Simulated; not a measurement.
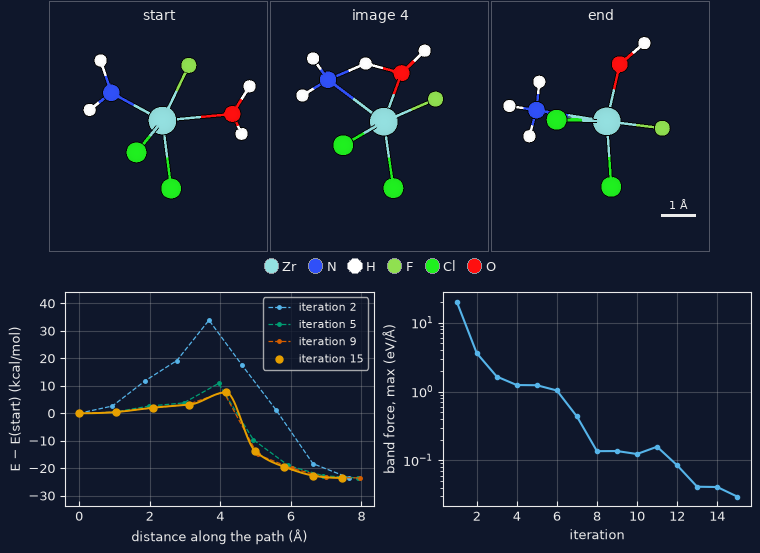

A search for the minimum-energy path of ZrNH4OCl2F by the nudged elastic band. Images are numbered from 0 (start) to 8 (end). The plot follows the band through its iterations. Style: ball-and-stick. Shown from a free direction.

All numbers below come from an electronic-structure code, RKS B3LYP-D4/def2-SVP. Set-up: 7 movable images; climbing image; force threshold 0.03 eV/Å; iteration limit 60; starting path through a guess of the saddle point.

Q: How did the profile develop, and is the result final?

A: The result is final at these settings. The band converged in 15 iterations. The largest component of the band force went from 20 to 0.03 eV/Å. The climbing image converged on the top of the path. Its vibrational analysis gives one imaginary mode (734i cm⁻¹), as a transition state must have. The first iteration put the highest image at 127.3 kcal/mol. The highest point, image 4, lies 7.6 kcal/mol above the start and 31.2 kcal/mol above the end; the end is at −23.5 kcal/mol relative to the start.

Wall times: B3LYP-D4/def2-SVP vibrational analysis, 1.9 min; B3LYP-D4/def2-SVP path search (10 atoms), 5.5 min. They ran on 4 threads of Arm Neoverse V1. The times give a sense of scale, and aren't a controlled comparison. The hosts were shared with other jobs. The program was a development build.
